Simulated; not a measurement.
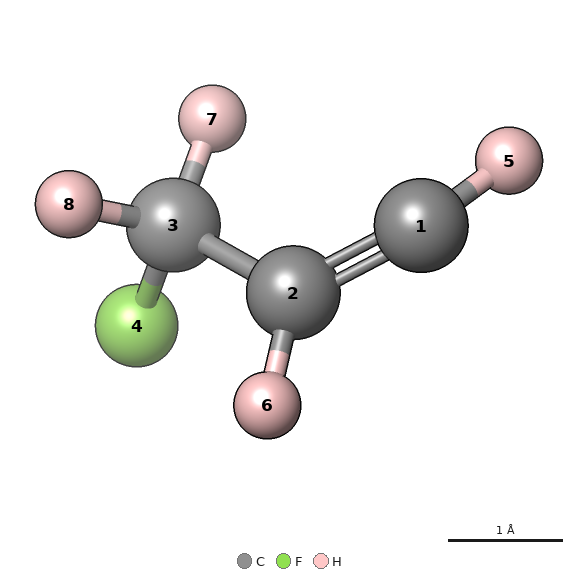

Source: calculation with the program.

Orthographic view. Depth is shown by fading: the farther an atom, the more it takes the colour of the background. The species is neutral and a spin doublet. Geometry: moved along internal coordinates away from the minimum.

Write a Z-matrix (Å, degrees) in the order of the atom numbers, with these reference atoms: 2 to 1; 3 to 2, 1; 4 to 3, 2, 1; 5 to 1, 2, 3; 6 to 2, 1, 5; 7 to 3, 4, 2; 8 to 3, 7, 4.

```
C  
C    1   1.304
C    2   1.494   1   124.3
F    3   1.385   2   110.0   1   126.8
H    1   1.079   2   138.5   3   -43.6
H    2   1.095   1   120.2   5   137.4
H    3   1.092   4   108.5   2   121.7
H    3   1.095   7   109.4   4  -116.6
```

Time and hardware: the run behind this (8 atoms in its input) needed 0.95 s on 4 threads (processor not recorded). The program was a development build.
